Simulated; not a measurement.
# Tl2Hg: a trial structure relaxed

Where does Tl2Hg go from the start given, cubic Laves (C15) type (Fd-3m, No. 227)?

Computed with an electronic-structure code (DFT PBE, scalar-relativistic, plane waves, PAW, unless a step's input says otherwise).

1 further run of the same task is left out (for a known fault of the program).

### Step 1. Starting point

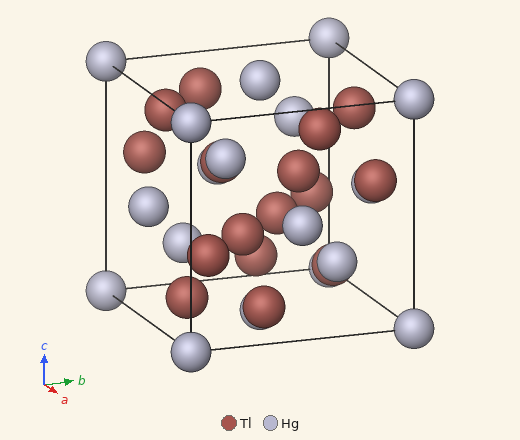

The starting structure, seen slightly off an axis (thallium brown, mercury light grey). Atoms on the faces are drawn again on the opposite ones. The cell drawn here is the conventional one.

Structure file:

```
Tl Hg
1.0
     0.00000    4.37911    4.37911
     4.37911    0.00000    4.37911
     4.37911    4.37911    0.00000
Tl Hg
4 2
Direct
  0.62500 0.62500 0.62500
  0.12500 0.62500 0.62500
  0.62500 0.62500 0.12500
  0.62500 0.12500 0.62500
  0.00000 0.00000 0.00000
  0.25000 0.25000 0.25000
```

### Step 2. Probe: one point at the start

Contents of input.yaml:

```yaml
crystal:
  lattice:
    - [0.0, 4.3791087457, 4.3791087457]
    - [4.3791087457, 0.0, 4.3791087457]
    - [4.3791087457, 4.3791087457, 0.0]
  atoms:
    - { symbol: Tl, position: [0.625, 0.625, 0.625] }
    - { symbol: Tl, position: [0.125, 0.625, 0.625] }
    - { symbol: Tl, position: [0.625, 0.625, 0.125] }
    - { symbol: Tl, position: [0.625, 0.125, 0.625] }
    - { symbol: Hg, position: [0.0, 0.0, 0.0] }
    - { symbol: Hg, position: [0.25, 0.25, 0.25] }
basis:
  ecutwfc: 420
kpoints:
  mp_grid: { grid: [4, 4, 4] }
hamiltonian:
  xc: pbe
scf:
  occupations: { method: gaussian, width: 0.1 }
  lower_state_search: "off"
output:
  forces: true
  stress: true
  eigenvalues: true
```

Launch:

```console
dft run input.yaml --threads 1 --pin off --max-ram 2560MiB --backend cpu --events-out ev --progress --plain --runs-dir out
```

Output (excerpt; [...] marks lines left out):

```text
[...]
SCF converged after 6 iterations
Free energy (F): -73402.385389 eV
[...]
E sigma→0 (E₀):  -73402.369705 eV
Entropy (-TS):   -0.031368 eV (-5.228 meV/atom)
Fermi energy:    11.025002 eV
[...]
--- Forces (eV/Å), atoms counted from 1 ---
  atom   1  Tl     0.00000000     0.00000000     0.00000000
  atom   2  Tl     0.00000000     0.00000000    -0.00000000
  atom   3  Tl     0.00000000     0.00000000    -0.00000000
  atom   4  Tl     0.00000000    -0.00000000     0.00000000
  atom   5  Hg    -0.00000000     0.00000000     0.00000000
  atom   6  Hg    -0.00000000     0.00000000     0.00000000
[...]
--- Stress (GPa, compression-positive) ---
        5.432794       0.000000      -0.000000
        0.000000       5.432794       0.000000
        0.000000       0.000000       5.432794
  P = ⅓ Tr σ = 5.4328 GPa (54.328 kbar)
--- Band table (eV; the first three rows and the last of 8) ---
[...]
```

Run time: 3.1 s. Hardware: 1 thread of Arm Neoverse V2, shared host; peak memory 0.41 GiB.

The probe gives pressure 5.4 GPa, largest force 0.00 eV/Å, gap on this mesh none (metal). With stress or forces this large, a rough relaxation on a coarse mesh goes ahead of the careful one.

### Step 3. Coarse relaxation

input.yaml: that of step 2 with these lines changed.

```diff
@@ -25 +25,6 @@
   eigenvalues: true
+relax:
+  adjacent_minimum: "off"
+  f_tol: 0.04
+  max_steps: 70
+  cell: { stress_tol: 0.4 }
```

Launch:

```console
dft run input.yaml --threads 1 --pin off --max-ram 2560MiB --backend cpu --events-out ev --progress --plain --runs-dir out
```

Output:

```text
Warning: RAYON_NUM_THREADS=1 ignored (pool sized by the plan → 1); use --threads N
Engine: dft, aarch64-unknown-linux-gnu
Pseudopotentials: kind: paw
Pseudopotential: Tl, paw, valence charge 13, recommended cutoff 420 eV (normal), Tl.paw
Pseudopotential: Hg, paw, valence charge 20, recommended cutoff 420 eV (normal), Hg.paw
Functional definition: PBE
  parameter kappa = 0.804
  parameter beta = 0.06672455060314922
  exchange = pbe_x(kappa = kappa, mu = beta*pi^2/3)
  correlation = pbe_c(beta = beta)
Crystal: 6 atoms, lattice volume = 167.953 Å³
Basis set: ecut = 420 eV, 3287 PW (Γ), exchange–correlation on 90×90×90 points (8 copies of the dense FFT grid, shifted against one another)
Bands: 56, of which v1, the nominal top of the filled ones, is band 46 counted from 1 (45 counted from 0)
Symmetry: 48 space group operations
Space group: Fd-3m (ITA 227), of the structure as read, at distance tolerance 5.5e-5 Å
k-points: 8 of 64
Non-local potential: Tl, projectors of the file, l = 0: 2, l = 1: 2, l = 2: 2, l = 3: 1
Non-local potential: Hg, projectors of the file, l = 0: 3, l = 1: 2, l = 2: 2, l = 3: 1
PAW form: soft (Blöchl's): semilocal exchange-correlation on the pseudo side does not see the compensation charge
PAW one-centre angular grid: Tl, 590 points (default); XC on 64 Gauss nodes
PAW one-centre angular grid: Hg, 590 points (default); XC on 64 Gauss nodes
Initial density: superposition of atomic densities (neutral atoms: chi_scale 0, normalization atom), corrected by the library's trained network
Initial wavefunctions: pseudopotential atomic-orbital guess
Functional: x = pbe(κ = 0.804, μ = 0.2195149727645171), c = pbe(β = 0.06672455060314922)
SCF iter   1: F=—  HF=-73402.383496 eV  |F-HF|=—  |Δ(HF+E_count)|=         —  Δρ=1.78e-3  dr2=8.77e-3  ethr=1.77e-3  ⟨swp⟩=6.4  Hψ=1614  notcnv=0  defer=3
preconditioner: auto → Kerker (q_TF=auto, 2.468 Å⁻¹)  [metal: Δε(μ)=0.066 eV  Ē_g=12.170 eV  σ=0.100 eV  W_gap=0.33  n_scr=50 (ndim 8)  ℏωp=25.0 eV  f_vac=0.000  D(μ)=6.28/eV (n_scr^D=58)]
SCF iter   2: F=—  HF=-73402.385775 eV  |F-HF|=—  |Δ(HF+E_count)|=   2.28e-3  Δρ=1.17e-3  dr2=3.82e-3  ethr=9.53e-6  ⟨swp⟩=2.2  Hψ=816  notcnv=0  defer=4
SCF iter   3: F=—  HF=-73402.385260 eV  |F-HF|=—  |Δ(HF+E_count)|=   5.14e-4  Δρ=2.58e-4  dr2=1.44e-4  ethr=4.15e-6  ⟨swp⟩=2.0  Hψ=622  notcnv=0  defer=4
SCF iter   4: F=—  HF=-73402.385266 eV  |F-HF|=—  |Δ(HF+E_count)|=   5.56e-6  Δρ=8.49e-5  dr2=1.26e-5  ethr=1.56e-7  ⟨swp⟩=2.4  Hψ=733  notcnv=0  defer=4
SCF iter   5: F=—  HF=-73402.385389 eV  |F-HF|=—  |Δ(HF+E_count)|=   1.23e-4  Δρ=1.96e-5  dr2=5.27e-7  ethr=1.37e-8  ⟨swp⟩=2.0  Hψ=722  notcnv=0  defer=4
SCF iter   6: F=-73402.385389 eV  HF=-73402.385389 eV  |F-HF|=3.15e-8  |Δ(HF+E_count)|=   3.61e-7  Δρ=6.39e-6  dr2=7.54e-8  ethr=1.09e-10  ⟨swp⟩=8.9  Hψ=1840  notcnv=0
SCF 1 converged in 6 iterations: F = -73402.385389 eV  dr2 = 7.54e-8
relax step   1: F+E_penalty+E_count = -73402.38538935 eV  Δ(F+E_penalty+E_count) = +0.000e0 eV  max|allowed force component| = 2.506e-18 eV/Å  Δτ_max = 0.0000 Å  P = +5.433 GPa  Ω = 167.953 Å³  (6 SCF iters, dr2 threshold 1.00e-7 eV, accepted)
Crystal: 6 atoms, lattice volume = 191.988 Å³
Basis set: ecut = 420 eV, 3719 PW (Γ), exchange–correlation on 90×90×90 points (8 copies of the dense FFT grid, shifted against one another)
Initial density: handed on by an earlier stage of this run
Initial wavefunctions: those handed on with the density
iter 1 solved again at ethr=1.72e-4 eV; its pass at ethr=3.10e-3 eV (dr2=1.58e-1 eV) is discarded
SCF iter   1: F=—  HF=-73402.852253 eV  |F-HF|=—  |Δ(HF+E_count)|=         —  Δρ=5.26e-3  dr2=1.61e-1  ethr=1.72e-4  ⟨swp⟩=1.0  Hψ=2131  notcnv=0
preconditioner: auto → Resta (q_TF=auto, 2.413 Å⁻¹)  ε∞=4.9  [insulator: Δε(μ)=0.209 eV  Ē_g=11.787 eV  σ=0.100 eV  W_gap=0.51  n_scr=58 (ndim 8)  ℏωp=23.4 eV  f_vac=0.000  D(μ)=6.12/eV (n_scr^D=58)  ε∞_Penn≈4.9]
SCF iter   2: F=—  HF=-73402.810739 eV  |F-HF|=—  |Δ(HF+E_count)|=   4.15e-2  Δρ=2.22e-3  dr2=3.24e-2  ethr=1.72e-4  ⟨swp⟩=2.0  Hψ=557  notcnv=0
SCF iter   3: F=—  HF=-73402.800735 eV  |F-HF|=—  |Δ(HF+E_count)|=   1.00e-2  Δρ=7.07e-4  dr2=1.93e-3  ethr=3.52e-5  ⟨swp⟩=1.9  Hψ=539  notcnv=0
SCF iter   4: F=—  HF=-73402.800438 eV  |F-HF|=—  |Δ(HF+E_count)|=   2.98e-4  Δρ=1.85e-4  dr2=5.57e-5  ethr=2.10e-6  ⟨swp⟩=2.0  Hψ=508  notcnv=0
SCF iter   5: F=—  HF=-73402.800583 eV  |F-HF|=—  |Δ(HF+E_count)|=   1.45e-4  Δρ=4.33e-5  dr2=3.88e-6  ethr=6.06e-8  ⟨swp⟩=2.0  Hψ=562  notcnv=0
SCF iter   6: F=-73402.800583 eV  HF=-73402.800583 eV  |F-HF|=3.43e-8  |Δ(HF+E_count)|=   6.33e-7  Δρ=6.68e-6  dr2=1.11e-7  ethr=6.52e-10  ⟨swp⟩=9.5  Hψ=1926  notcnv=0
SCF 2 converged in 6 iterations: F = -73402.800583 eV  dr2 = 1.11e-7
relax step   2: F+E_penalty+E_count = -73402.80058338 eV  Δ(F+E_penalty+E_count) = -4.152e-1 eV  max|allowed force component| = 4.510e-17 eV/Å  Δτ_max = 0.0000 Å  P = +0.821 GPa  Ω = 191.988 Å³  energy of the carried Pulay correction = -6.838e-3 eV  (6 SCF iters, dr2 threshold 6.00e-7 eV, accepted)
Crystal: 6 atoms, lattice volume = 196.997 Å³
Basis set: ecut = 420 eV, 3839 PW (Γ), exchange–correlation on 90×90×90 points (8 copies of the dense FFT grid, shifted against one another)
iter 1 solved again at ethr=5.53e-6 eV; its pass at ethr=3.10e-3 eV (dr2=5.09e-3 eV) is discarded
SCF iter   1: F=—  HF=-73402.817397 eV  |F-HF|=—  |Δ(HF+E_count)|=         —  Δρ=9.38e-4  dr2=5.47e-3  ethr=5.53e-6  ⟨swp⟩=2.0  Hψ=1928  notcnv=0
preconditioner: auto → Resta (q_TF=auto, 2.403 Å⁻¹)  ε∞=4.9  [insulator: Δε(μ)=0.194 eV  Ē_g=11.668 eV  σ=0.100 eV  W_gap=0.53  n_scr=58 (ndim 8)  ℏωp=23.1 eV  f_vac=0.000  D(μ)=6.22/eV (n_scr^D=58)  ε∞_Penn≈4.9]
SCF iter   2: F=—  HF=-73402.815978 eV  |F-HF|=—  |Δ(HF+E_count)|=   1.42e-3  Δρ=3.94e-4  dr2=1.10e-3  ethr=5.53e-6  ⟨swp⟩=2.0  Hψ=563  notcnv=0
SCF iter   3: F=—  HF=-73402.815643 eV  |F-HF|=—  |Δ(HF+E_count)|=   3.35e-4  Δρ=1.23e-4  dr2=6.55e-5  ethr=1.20e-6  ⟨swp⟩=2.0  Hψ=517  notcnv=0
SCF iter   4: F=—  HF=-73402.815755 eV  |F-HF|=—  |Δ(HF+E_count)|=   1.12e-4  Δρ=3.14e-5  dr2=1.68e-6  ethr=7.12e-8  ⟨swp⟩=2.0  Hψ=520  notcnv=0
SCF iter   5: F=-73402.815755 eV  HF=-73402.815755 eV  |F-HF|=8.24e-9  |Δ(HF+E_count)|=   7.85e-7  Δρ=6.32e-6  dr2=8.56e-8  ethr=6.52e-10  ⟨swp⟩=6.0  Hψ=1705  notcnv=0
SCF 3 converged in 5 iterations: F = -73402.815755 eV  dr2 = 8.56e-8
relax step   3: F+E_penalty+E_count = -73402.81575546 eV  Δ(F+E_penalty+E_count) = -1.517e-2 eV  max|allowed force component| = 1.619e-17 eV/Å  Δτ_max = 0.0000 Å  P = +0.245 GPa  Ω = 196.997 Å³  energy of the carried Pulay correction = -8.086e-3 eV  (5 SCF iters, dr2 threshold 6.00e-7 eV, accepted)
Initial wavefunctions: pseudopotential atomic-orbital guess (no wavefunctions were taken with the density)
iter 1 solved again at ethr=1.12e-7 eV; its pass at ethr=3.10e-3 eV (dr2=1.03e-4 eV) is discarded
SCF iter   1: F=—  HF=-73402.818869 eV  |F-HF|=—  |Δ(HF+E_count)|=         —  Δρ=3.82e-4  dr2=2.42e-5  ethr=1.12e-7  ⟨swp⟩=3.2  Hψ=2717  notcnv=0
preconditioner: auto → Resta (q_TF=auto, 2.403 Å⁻¹)  ε∞=4.9  [insulator: Δε(μ)=0.189 eV  Ē_g=11.660 eV  σ=0.100 eV  W_gap=0.53  n_scr=58 (ndim 8)  ℏωp=23.1 eV  f_vac=0.000  D(μ)=6.23/eV (n_scr^D=58)  ε∞_Penn≈4.9]
SCF iter   2: F=—  HF=-73402.820858 eV  |F-HF|=—  |Δ(HF+E_count)|=   1.99e-3  Δρ=1.92e-4  dr2=5.07e-6  ethr=2.64e-8  ⟨swp⟩=2.0  Hψ=754  notcnv=0
SCF iter   3: F=—  HF=-73402.821620 eV  |F-HF|=—  |Δ(HF+E_count)|=   7.62e-4  Δρ=2.49e-5  dr2=1.38e-7  ethr=5.51e-9  ⟨swp⟩=2.0  Hψ=755  notcnv=0
SCF iter   4: F=-73402.821629 eV  HF=-73402.821629 eV  |F-HF|=2.02e-8  |Δ(HF+E_count)|=   9.20e-6  Δρ=1.32e-6  dr2=1.95e-9  ethr=4.17e-12  ⟨swp⟩=4.4  Hψ=1970  notcnv=0
SCF 4 converged in 4 iterations: F = -73402.821629 eV  dr2 = 1.95e-9
relax step   4: F+E_penalty+E_count = -73402.82162880 eV  Δ(F+E_penalty+E_count) = -5.873e-3 eV  max|allowed force component| = 1.600e-17 eV/Å  Δτ_max = 0.0000 Å  P = +0.222 GPa  Ω = 196.997 Å³  stress off target by 2.22e-1 GPa  SCF on the basis re-selected at this cell (its energy is not comparable with the rows above)  (4 SCF iters)
basis re-selected at this cell: Δ(F+E_penalty+E_count) = -5.873e-3 eV, ΔP = -0.023 GPa vs the last step (what re-selecting the basis moved, of the pressure what is left beyond the Pulay correction that the steps carried, after the strain that the cell walked since its last selection, with what the two solves' SCF thresholds leave and, on support functions, any second-order correction that the steps lacked; it is no measure of the basis error at this ecutwfc). This SCF's stress stands 2.22e-1 GPa from its target on what of the cell is left free (relax.cell.stress_tol is 4.00e-1 GPa) and its largest allowed force component is 1.60e-17 eV/Å (relax.f_tol is 4.00e-2 eV/Å): within both
SCF converged after 4 iterations
Free energy (F): -73402.821629 eV
Harris-Foulkes:  -73402.821629 eV  (|F-HF|=2.02e-8)
Internal energy: -73402.790470 eV  (E = F + TS)
E sigma→0 (E₀):  -73402.806049 eV
Entropy (-TS):   -0.031159 eV (-5.193 meV/atom)
Fermi energy:    8.867504 eV
--- Per-component energies (eV) ---
  E_band       = -1040.441529
  E_kinetic    = 2540.770795
  E_local      = -10170.443230  (includes V_loc(G=0)·N_el)
  E_nonlocal   = 1414.168395
  E_hartree    = 4121.463737
  E_xc         = -1362.185278
  E_vxc        = -1090.439676  (∫ρ·V_xc dr)
  E_paw        = -60546.544609  (= ΣΔE_a)
  E_vpaw       = -1977.424736  (= ΣTr[D̂ρ^β])
  E_aug_tail   = 0.001981  (compensation charges beyond the density's cutoff)
  E_ewald      = -9400.022261
  E_smearing   = -0.031159  (= −TS)
  E_closure    = -0.000000  (closes the sum)
  Σ components = -73402.821629   (vs F -73402.821629, Δ=0.00e0)
--- Forces (eV/Å), atoms counted from 1 ---
  atom   1  Tl    -0.00000000     0.00000000    -0.00000000
  atom   2  Tl    -0.00000000    -0.00000000    -0.00000000
  atom   3  Tl    -0.00000000    -0.00000000     0.00000000
  atom   4  Tl    -0.00000000     0.00000000    -0.00000000
  atom   5  Hg    -0.00000000     0.00000000    -0.00000000
  atom   6  Hg    -0.00000000    -0.00000000     0.00000000
  max |Σ_I F_I| component: 9.25e-18 eV/Å
--- Stress (GPa, compression-positive) ---
        0.221873      -0.000000      -0.000000
       -0.000000       0.221873      -0.000000
       -0.000000       0.000000       0.221873
  P = ⅓ Tr σ = 0.2219 GPa (2.219 kbar)
--- Band table (eV; the first three rows and the last of 8) ---
  k-point 0: bands = ["-105.4910", "-105.4910", "-53.9349", "-53.9349", "-53.9349", "-53.9345", "-53.9345", "-53.9345", "-3.2745", "-2.9944", "-2.9944", "-2.9944", "-2.9480", "-2.9480", "-2.6917", "-2.6917", "-2.6917", "-2.4361", "-2.4361", "-2.4361", "-2.4041", "-2.4041", "-2.3122", "-2.3122", "-2.3122", "-2.0849", "-2.0849", "-2.0849", "-0.0648", "2.5271", "2.5271", "2.5466", "2.5466", "2.5466", "2.6884", "2.6884", "2.6884", "2.7358", "2.7358", "4.8327", "4.8327", "4.8327", "5.7483", "5.8968", "7.2987", "7.8895", "7.8895", "7.8895", "9.9454", "9.9454", "11.0582", "11.0582", "11.0582", "15.2908", "15.2908", "15.2908"]
  k-point 1: bands = ["-105.4910", "-105.4910", "-53.9349", "-53.9349", "-53.9348", "-53.9345", "-53.9345", "-53.9345", "-3.1879", "-2.9604", "-2.9604", "-2.9571", "-2.8617", "-2.8617", "-2.6911", "-2.6591", "-2.6591", "-2.4711", "-2.4711", "-2.4369", "-2.4189", "-2.4163", "-2.4163", "-2.3218", "-2.3218", "-2.2024", "-2.2024", "-2.0849", "0.2194", "2.4940", "2.4940", "2.5054", "2.5786", "2.5786", "2.5958", "2.6790", "2.6790", "2.7436", "2.7436", "3.3897", "4.7022", "4.7022", "5.3509", "6.5791", "7.4427", "8.1598", "8.1598", "9.5798", "9.5798", "9.6759", "12.3707", "12.5557", "12.5557", "13.4966", "13.8266", "13.8266"]
  k-point 2: bands = ["-105.4910", "-105.4910", "-53.9349", "-53.9349", "-53.9348", "-53.9345", "-53.9345", "-53.9345", "-3.1116", "-2.9474", "-2.9474", "-2.8397", "-2.6885", "-2.6527", "-2.6527", "-2.6039", "-2.6039", "-2.5974", "-2.5471", "-2.5471", "-2.4749", "-2.4749", "-2.4377", "-2.3942", "-2.3942", "-2.2939", "-2.2939", "-2.0849", "0.7572", "1.8301", "2.4977", "2.4977", "2.5509", "2.5509", "2.6204", "2.6885", "2.6885", "2.7536", "2.7536", "2.8448", "4.6088", "4.6088", "5.0953", "6.3232", "8.0019", "8.0019", "8.4488", "10.8669", "10.8669", "11.5646", "11.5646", "11.6103", "12.8397", "13.5491", "14.2915", "14.2915"]
  k-point 7: bands = ["-105.4910", "-105.4910", "-53.9349", "-53.9349", "-53.9347", "-53.9347", "-53.9344", "-53.9344", "-2.8897", "-2.8897", "-2.8835", "-2.8835", "-2.6761", "-2.6761", "-2.6753", "-2.6753", "-2.5800", "-2.5800", "-2.5335", "-2.5335", "-2.5070", "-2.5070", "-2.4352", "-2.4352", "-2.3282", "-2.3282", "-2.2944", "-2.2944", "1.3736", "1.3736", "2.5851", "2.5851", "2.5982", "2.5982", "2.6563", "2.6563", "2.7387", "2.7387", "2.8063", "2.8063", "3.5772", "3.5772", "5.8839", "5.8839", "8.4992", "8.4992", "11.0296", "11.0296", "11.1666", "11.1666", "11.4976", "11.4976", "13.0412", "13.0412", "14.5206", "14.5206"]
--- Relaxed structure (3 steps of the walk, 3 accepted, 1 SCFs on fresh bases) ---
  F+E_penalty+E_count = -73402.82162880 eV   max|allowed force component| = 1.600e-17 eV/Å   (the final SCF, on the basis selected at the relaxed cell)
  cell:  # Å, volume = 196.9974 Å³
    - [-3.7578368742604983e-34, 4.618243350398963, 4.618243350398963]
    - [4.618243350398963, 7.388289447698608e-34, 4.618243350398963]
    - [4.618243350398963, 4.618243350398963, -5.095372032895589e-34]
  atoms:
    - { symbol: Tl, position: [0.6250000000000001, 0.6250000000000001, 0.6250000000000001] }
    - { symbol: Tl, position: [0.125, 0.6250000000000001, 0.6250000000000002] }
    - { symbol: Tl, position: [0.6250000000000001, 0.6250000000000001, 0.125] }
    - { symbol: Tl, position: [0.6250000000000001, 0.125, 0.6250000000000002] }
    - { symbol: Hg, position: [2.5629620324429054e-34, -2.0359756880639597e-34, -2.5198816265397913e-34] }
    - { symbol: Hg, position: [0.25, 0.25, 0.25] }
```

Run time: 14 s. Hardware: 1 thread of Arm Neoverse V2, shared host; peak memory 0.44 GiB.

Step by step:

```
step  E - E(step 1) (eV/cell)  largest force component (eV/Å)  pressure (GPa)  volume (Å³)
   1                   0.0000                          0.0000            5.43       167.95
   2                  -0.4152                          0.0000            0.82       191.99
   3                  -0.4304                          0.0000            0.24       197.00
   4                  -0.4362                          0.0000            0.22       197.00
```

Step 1 is the start. Step 4 repeats the geometry before it on a plane-wave basis chosen anew for that cell, so its energy need not be comparable with the rows above.

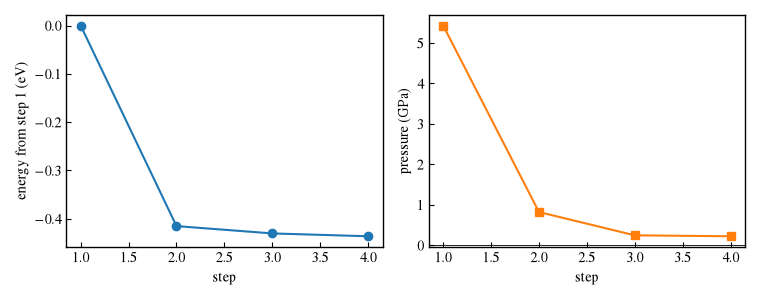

Energy and pressure along the relaxation.

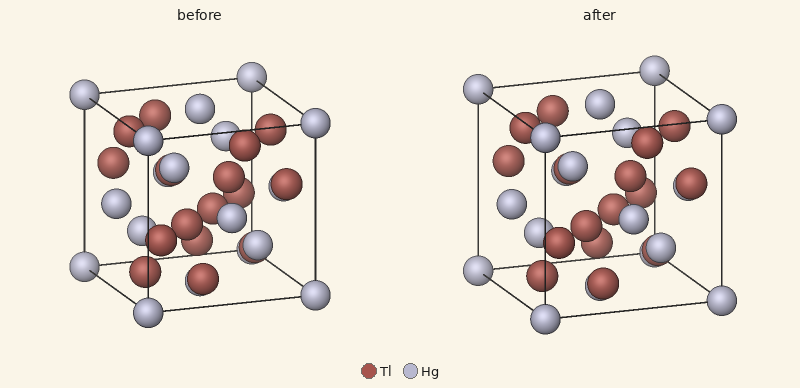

The structure before (left) and after (right) the relaxation, drawn at the same scale.

Lengths and angles in the start's conventional setting:

|  | before | after | change |
| --- | --- | --- | --- |
| a (Å) | 8.758 | 9.236 | +5.5 % |
| b (Å) | 8.758 | 9.236 | +5.5 % |
| c (Å) | 8.758 | 9.236 | +5.5 % |
| volume (Å³/atom) | 27.99 | 32.83 | +17.3 % |
| shortest distance (Å) | 3.096 | 3.266 | +5.5 % |
| space group (0.01 Å) | Fd-3m | Fd-3m | same |

The run keeps the 48 symmetry operations of the start, so it could not have lowered the symmetry.

(Continued in part 2 of 2.)
